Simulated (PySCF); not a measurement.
Input

```
{"job": {"kind": "uv", "xc": "wB97X-D", "basis": "def2-SVPD", "ip": false, "nstates": 10}, "charge": 0, "multiplicity": 1}
B     -0.047272    -0.009231    -2.071532
N      0.012759    -0.006730    -0.488048
C      0.044327    -0.005164     0.658986
C      0.075221    -0.006180     2.101430
H     -0.952215    -0.063666     2.489468
H      0.549043     0.918194     2.462198
H      0.646780    -0.875498     2.457530
Cl     1.695291    -0.005954    -2.609001
Cl    -0.952687     1.516962    -2.500239
Cl    -0.946609    -1.539472    -2.496382
```

Launched as:

```sh
OMP_NUM_THREADS=1 python probes_run.py task.json out
```

Geometry: PBE0-D3(BJ)/def2-SVP.

Theory: wB97X-D/def2-SVPD, SCF density, gas phase (PySCF).

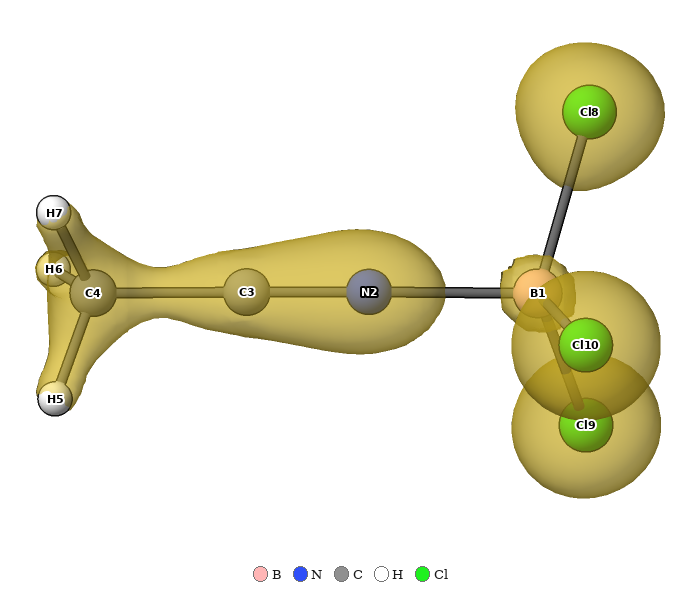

C$_{2}$H$_{3}$BCl$_{3}$N (B(NCMe)Cl3). Isosurface of the total electron density at 1.5 e/Å³ (yellow), seen from one side.

Q: How is the density connected at this value?

A: At this value the surface falls into five separate pieces. It bridges the sampled C–N (1.15 Å) and C–C (1.44 Å) contacts, where the density stays above the isovalue. It is pinched off along the sampled B–N (1.58 Å) and B–Cl (1.82 Å) contacts. On the grid the lowest density along these lines, outside the cores, is 3.1 e/Å³ (C–N, 1.15 Å), 1.8 e/Å³ (C–C, 1.44 Å), 0.82 e/Å³ (B–N, 1.58 Å) and 0.89 e/Å³ (B–Cl, 1.82 Å).

The TDDFT wB97X-D/def2-SVPD run behind this (10 atoms in its input) took 27 s of wall time on one thread of Arm Neoverse V2, with a peak memory of 0.88 GiB. The host was shared with other jobs, which can slow a run.
